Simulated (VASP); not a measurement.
# Mg (Magnesium): structure and properties in VASP, part 3 of 4

Aim: relax Mg (Magnesium) with PBE + D3(BJ), compute its properties on that cell and hold them against experiment. The start is a cell from a database of measured crystal structures.

VASP 6.6.1; PBE with D3(BJ); plane waves and PAW (Mg).

Still holding for the runs below: The k-mesh is coarse for a metal.

So far. Step 8 (Volume scan with PBE + D3(BJ) (run 2)): The run ends at a pressure of 1.77 GPa.

**9. Volume scan with PBE + D3(BJ) (run 3)**

INCAR reads:

```
SYSTEM = Mg
PREC = Accurate
ENCUT = 400
EDIFF = 1E-06
NELM = 100
ISMEAR = 1
SIGMA = 0.2
LREAL = .FALSE.
ALGO = Normal
GGA = PE
IVDW = 12
NBANDS = 8
LORBIT = 11
LWAVE = .FALSE.
LCHARG = .FALSE.
KPAR = 2
ISIF = 2
```

POSCAR reads:

```
Mg
1.0
    3.0865387106      0.0000000000      0.0000000000
   -1.5432693552      2.6730209332      0.0000000000
    0.0000000000      0.0000000000      5.1611342438
Mg
2
Direct
    0.3333333333      0.6666666667      0.2500000000
    0.6666666667      0.3333333333      0.7500000000
```

KPOINTS reads:

```
Automatic mesh
0
Gamma
10 10 5
0 0 0
```

The projector-augmented-wave data sets are Mg (PBE family, release 64).

Command:

```sh
$ mpirun -np 2 vasp_std
```

The program printed:

```text
[... set-up lines as in an earlier step ...]
 entering main loop
       N       E                     dE             d eps       ncg     rms          rms(c)
DAV:   1    -0.112561697498E+01   -0.11256E+01   -0.11023E+03   672   0.283E+02
DAV:   2    -0.298200095569E+01   -0.18564E+01   -0.17715E+01   936   0.187E+01
DAV:   3    -0.299200834109E+01   -0.10007E-01   -0.99777E-02   880   0.179E+00
DAV:   4    -0.299203134169E+01   -0.23001E-04   -0.23001E-04   960   0.770E-02
DAV:   5    -0.299203137956E+01   -0.37877E-07   -0.37748E-07   896   0.254E-03    0.942E-01
DAV:   6    -0.298533662749E+01    0.66948E-02   -0.44857E-04   800   0.173E-01    0.602E-01
DAV:   7    -0.297794527512E+01    0.73914E-02   -0.16609E-03   712   0.297E-01    0.320E-02
DAV:   8    -0.297795112334E+01   -0.58482E-05   -0.14121E-05  1088   0.234E-02    0.694E-03
DAV:   9    -0.297795024013E+01    0.88321E-06   -0.10650E-06   736   0.550E-03
   1 F= -.35893827E+01 E0= -.35891045E+01  d E =-.834619E-03
```

The job ended after 2 s (2 MPI ranks of Intel Xeon 6975P-C (Granite Rapids), shared host; peak memory 0.26 GiB).

OUTCAR, selected parts (step 9):

```text
 Edisp (eV)   -0.61143

  Total       0.22979     0.22979     0.20629     0.00000     0.00000     0.00000
  in kB       8.64613     8.64613     7.76177     0.00000     0.00000     0.00000
  external pressure =        8.35 kB  Pullay stress =        0.00 kB

 POSITION                                       TOTAL-FORCE (eV/Angst)
 -----------------------------------------------------------------------------------
     -0.00000      1.78201      1.29028         0.000000     -0.000000      0.000000
      1.54327      0.89101      3.87085        -0.000000      0.000000      0.000000
 -----------------------------------------------------------------------------------
    total drift:                               -0.000000      0.000000     -0.000000

  FREE ENERGIE OF THE ION-ELECTRON SYSTEM (eV)
  ---------------------------------------------------
  free  energy   TOTEN  =        -3.5893826776 eV

  energy  without entropy=       -3.5885480584  energy(sigma->0) =       -3.58910447

[... 1 part as in an earlier step ...]

[... 2 further parts left out ...]
[key lines of the parts left out:]
E-fermi :   3.0954
```

The pressure falls from 1.77 to 0.84 GPa.

The run ends at a pressure of 0.84 GPa.

**10. Volume scan with PBE + D3(BJ) (run 4)**

INCAR is that of step 9.

POSCAR reads:

```
Mg
1.0
    3.1073943345      0.0000000000      0.0000000000
   -1.5536971672      2.6910824333      0.0000000000
    0.0000000000      0.0000000000      5.1960078303
Mg
2
Direct
    0.3333333333      0.6666666667      0.2500000000
    0.6666666667      0.3333333333      0.7500000000
```

KPOINTS is that of step 9.

Command:

```sh
$ mpirun -np 2 vasp_std
```

The program printed:

```text
[... set-up lines as in an earlier step ...]
 entering main loop
       N       E                     dE             d eps       ncg     rms          rms(c)
[... 9 cycles as in an earlier step ...]
   1 F= -.35915808E+01 E0= -.35911779E+01  d E =-.120874E-02
```

The job ended after 2.2 s (2 MPI ranks; peak memory 0.27 GiB; 3.3 s of CPU time).

OUTCAR, selected parts (step 10):

```text
 Edisp (eV)   -0.59914

[... 6 parts as in an earlier step ...]

[... 1 further part left out ...]
[key lines of the parts left out:]
E-fermi :   2.9820
```

The pressure falls from 0.84 to -0.01 GPa.

The run ends at a pressure of -0.01 GPa.

**11. Volume scan with PBE + D3(BJ) (run 5)**

INCAR is that of step 10.

POSCAR reads:

```
Mg
1.0
    3.1279737047      0.0000000000      0.0000000000
   -1.5639868523      2.7089046907      0.0000000000
    0.0000000000      0.0000000000      5.2304194810
Mg
2
Direct
    0.3333333333      0.6666666667      0.2500000000
    0.6666666667      0.3333333333      0.7500000000
```

KPOINTS is that of step 10.

Command:

```sh
$ mpirun -np 2 vasp_std
```

The program printed:

```text
[... set-up lines as in an earlier step ...]
 entering main loop
       N       E                     dE             d eps       ncg     rms          rms(c)
DAV:   1    -0.116842009292E+01   -0.11684E+01   -0.11854E+03   672   0.293E+02
DAV:   2    -0.300510076473E+01   -0.18367E+01   -0.17889E+01   920   0.188E+01
DAV:   3    -0.301556343456E+01   -0.10463E-01   -0.10460E-01   864   0.178E+00
DAV:   4    -0.301558718330E+01   -0.23749E-04   -0.23749E-04   992   0.733E-02
[...]
DAV:   8    -0.300205626009E+01   -0.98607E-05   -0.15016E-05  1008   0.241E-02    0.717E-03
DAV:   9    -0.300205523709E+01    0.10230E-05   -0.11183E-06   752   0.560E-03    0.610E-04
DAV:  10    -0.300205505184E+01    0.18525E-06   -0.43913E-09   480   0.446E-04
   1 F= -.35894148E+01 E0= -.35888868E+01  d E =-.158424E-02
```

Elapsed: 2.2 s, on 2 MPI ranks; peak memory 0.26 GiB; 3.4 s of CPU time.

Parts of OUTCAR (step 11):

```text
 Edisp (eV)   -0.58736

  Total      -0.22057    -0.22057    -0.20228    -0.00000     0.00000     0.00000
  in kB      -7.97367    -7.97367    -7.31255    -0.00000     0.00000     0.00000
  external pressure =       -7.75 kB  Pullay stress =        0.00 kB

 POSITION                                       TOTAL-FORCE (eV/Angst)
 -----------------------------------------------------------------------------------
     -0.00000      1.80594      1.30760         0.000000      0.000000      0.000000
      1.56399      0.90297      3.92281        -0.000000      0.000000      0.000000
 -----------------------------------------------------------------------------------
    total drift:                                0.000000     -0.000000      0.000000

  FREE ENERGIE OF THE ION-ELECTRON SYSTEM (eV)
  ---------------------------------------------------
  free  energy   TOTEN  =        -3.5894148487 eV

  energy  without entropy=       -3.5878306083  energy(sigma->0) =       -3.58888677

[... 1 part as in an earlier step ...]

[... 2 further parts left out ...]
[key lines of the parts left out:]
E-fermi :   2.8731
```

The pressure falls from -0.01 to -0.78 GPa.

The run ends at a pressure of -0.78 GPa.

**12. Volume scan with PBE + D3(BJ) (run 6)**

INCAR is that of step 11.

POSCAR reads:

```
Mg
1.0
    3.1482857914      0.0000000000      0.0000000000
   -1.5741428956      2.7264954738      0.0000000000
    0.0000000000      0.0000000000      5.2643841956
Mg
2
Direct
    0.3333333333      0.6666666667      0.2500000000
    0.6666666667      0.3333333333      0.7500000000
```

KPOINTS is that of step 11.

Command:

```sh
$ mpirun -np 2 vasp_std
```

The program printed:

```text
[... set-up lines as in an earlier step ...]
 entering main loop
       N       E                     dE             d eps       ncg     rms          rms(c)
DAV:   1    -0.998275423484E+00   -0.99828E+00   -0.11349E+03   672   0.289E+02
DAV:   2    -0.300988950321E+01   -0.20116E+01   -0.18842E+01   936   0.193E+01
DAV:   3    -0.302054231754E+01   -0.10653E-01   -0.10652E-01   880   0.182E+00
DAV:   4    -0.302058078615E+01   -0.38469E-04   -0.38468E-04  1040   0.928E-02
[...]
DAV:   8    -0.300723215608E+01   -0.11319E-04   -0.15578E-05  1040   0.245E-02    0.730E-03
DAV:   9    -0.300723102588E+01    0.11302E-05   -0.11506E-06   784   0.566E-03    0.608E-04
DAV:  10    -0.300723081727E+01    0.20861E-06   -0.43274E-09   472   0.445E-04
   1 F= -.35832981E+01 E0= -.35826471E+01  d E =-.195313E-02
```

The job ended after 2.4 s (2 MPI ranks; peak memory 0.28 GiB; 3.7 s of CPU time).

From OUTCAR (step 12):

```text
 Edisp (eV)   -0.57607

  Total      -0.42599    -0.42599    -0.38991    -0.00000     0.00000     0.00000
  in kB     -15.10371   -15.10371   -13.82434    -0.00000     0.00000     0.00000
  external pressure =      -14.68 kB  Pullay stress =        0.00 kB

 POSITION                                       TOTAL-FORCE (eV/Angst)
 -----------------------------------------------------------------------------------
     -0.00000      1.81766      1.31610        -0.000000      0.000000      0.000000
      1.57414      0.90883      3.94829         0.000000     -0.000000      0.000000
 -----------------------------------------------------------------------------------
    total drift:                                0.000000     -0.000000      0.000000

  FREE ENERGIE OF THE ION-ELECTRON SYSTEM (eV)
  ---------------------------------------------------
  free  energy   TOTEN  =        -3.5832981476 eV

  energy  without entropy=       -3.5813450143  energy(sigma->0) =       -3.58264710

[... 1 part as in an earlier step ...]

[... 2 further parts left out ...]
[key lines of the parts left out:]
E-fermi :   2.7684
```

The pressure falls from -0.78 to -1.47 GPa.

The run ends at a pressure of -1.47 GPa.

**13. Volume scan with PBE + D3(BJ) (run 7)**

A prediction first. A parabola through the 6 pressures of evenly scaled cells so far, P = -0.01 -40.3 t +83 t² GPa with t = ln(V/V₁) and V₁ the volume at scale 1, gives -2.08 GPa at t = +0.0583.

INCAR is that of step 12.

POSCAR reads:

```
Mg
1.0
    3.1683391078      0.0000000000      0.0000000000
   -1.5841695538      2.7438621552      0.0000000000
    0.0000000000      0.0000000000      5.2979162092
Mg
2
Direct
    0.3333333333      0.6666666667      0.2500000000
    0.6666666667      0.3333333333      0.7500000000
```

KPOINTS is that of step 12.

Command:

```sh
$ mpirun -np 2 vasp_std
```

The program printed:

```text
[... set-up lines as in an earlier step ...]
 entering main loop
       N       E                     dE             d eps       ncg     rms          rms(c)
DAV:   1    -0.122831767273E+01   -0.12283E+01   -0.11000E+03   672   0.284E+02
DAV:   2    -0.301280416577E+01   -0.17845E+01   -0.17509E+01   952   0.183E+01
DAV:   3    -0.302157104180E+01   -0.87669E-02   -0.87607E-02   936   0.172E+00
DAV:   4    -0.302159709443E+01   -0.26053E-04   -0.26052E-04   968   0.765E-02
[...]
DAV:   8    -0.300838203550E+01   -0.12485E-04   -0.16844E-05  1056   0.255E-02    0.744E-03
DAV:   9    -0.300838080069E+01    0.12348E-05   -0.11766E-06   776   0.569E-03    0.605E-04
DAV:  10    -0.300838057076E+01    0.22993E-06   -0.43663E-09   488   0.446E-04
   1 F= -.35736099E+01 E0= -.35728406E+01  d E =-.230797E-02
```

Wall time 2.2 s (2 MPI ranks); peak memory 0.29 GiB; 3.6 s of CPU time.

From OUTCAR (step 13):

```text
 Edisp (eV)   -0.56523

  Total      -0.61925    -0.61925    -0.56714    -0.00000     0.00000     0.00000
  in kB     -21.54159   -21.54159   -19.72898    -0.00000     0.00000     0.00000
  external pressure =      -20.94 kB  Pullay stress =        0.00 kB

 POSITION                                       TOTAL-FORCE (eV/Angst)
 -----------------------------------------------------------------------------------
     -0.00000      1.82924      1.32448        -0.000000      0.000000      0.000000
      1.58417      0.91462      3.97344         0.000000     -0.000000      0.000000
 -----------------------------------------------------------------------------------
    total drift:                               -0.000000      0.000000     -0.000000

  FREE ENERGIE OF THE ION-ELECTRON SYSTEM (eV)
  ---------------------------------------------------
  free  energy   TOTEN  =        -3.5736098869 eV

  energy  without entropy=       -3.5713019179  energy(sigma->0) =       -3.57284056

[... 1 part as in an earlier step ...]

[... 2 further parts left out ...]
[key lines of the parts left out:]
E-fermi :   2.6675
```

The pressure falls from -1.47 to -2.09 GPa. The parabola predicted -2.08 GPa, +0.01 GPa off.

**14. Comparing the runs**

Times are for 2 MPI ranks of Intel Xeon 6975P-C (Granite Rapids), shared host. The series side by side:

```
no.  volume scale  energy above the lowest point (meV/atom)  pressure (GPa)   time  memory (GiB)
  1          0.94                                     10.61           2.803    2 s          0.27
  2          0.96                                      4.49           1.770  2.2 s          0.26
  3          0.98                                      1.04          0.8351    2 s          0.26
  4             1                                         0        -0.01004  2.2 s          0.27
  5          1.02                                      1.15         -0.7753  2.2 s          0.26
  6          1.04                                      4.27          -1.468  2.4 s          0.28
  7          1.06                                      9.17          -2.094  2.2 s          0.29
```

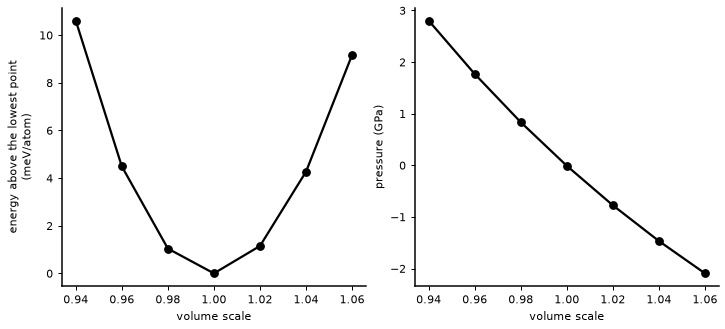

The series as plots.

**15. Fit for PBE + D3(BJ)**

This step: Birch-Murnaghan fit, PBE with D3(BJ); plane waves and PAW (VASP 6.6.1).

No new run; the numbers come from the runs before.

Numbers from this step:

| Quantity | Value |
| --- | --- |
| pressure derivative of the bulk modulus | 4.024 |
| r.m.s. error of the fit | 4.39e-7 eV/atom |
| minimum inside the sampled range | yes |
| bulk modulus | 40.32 GPa |
| equilibrium volume of the fit | 21.71 Å³/atom |

The energy above the fitted minimum by volume:

```
volume (Å³/atom)  energy above the fitted minimum (eV/atom)
           20.42                                     0.0106
           20.86                                    0.00449
           21.29                                    0.00104
           21.73                                     1.5e-6
           22.16                                    0.00115
           22.59                                    0.00427
           23.03                                    0.00917
```

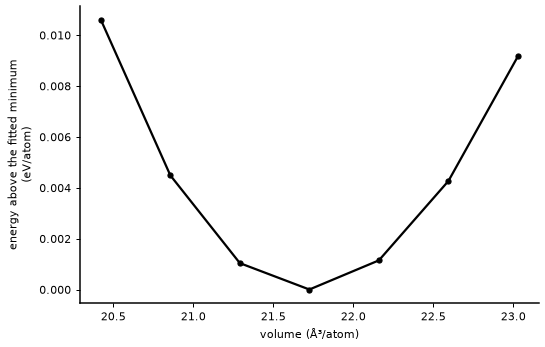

Energy above the fitted minimum against volume.

The fitted volume lies -0.08 % from the relaxed one.

(Part 3 of 4 ends here.)

[Lines on the potential files, build, host, timing and source positions are cut from VASP's logs without a mark.]

[Logs are printed without paths, hosts, clocks, repeated set-up lines and the standing remarks that a program may print on its own settings, such as how far it seeks lower states.]

[Hosts, paths, dates, database ids (printed as entryN), source tags and the programs' standing remarks are cut or masked in the printed files.]

[A measured line is paired with the nearest computed mode of its activity, which favours agreement.]

[In band tables of VASP the shares of atoms and orbitals are scaled to a sum of 1 inside the atoms' spheres.]
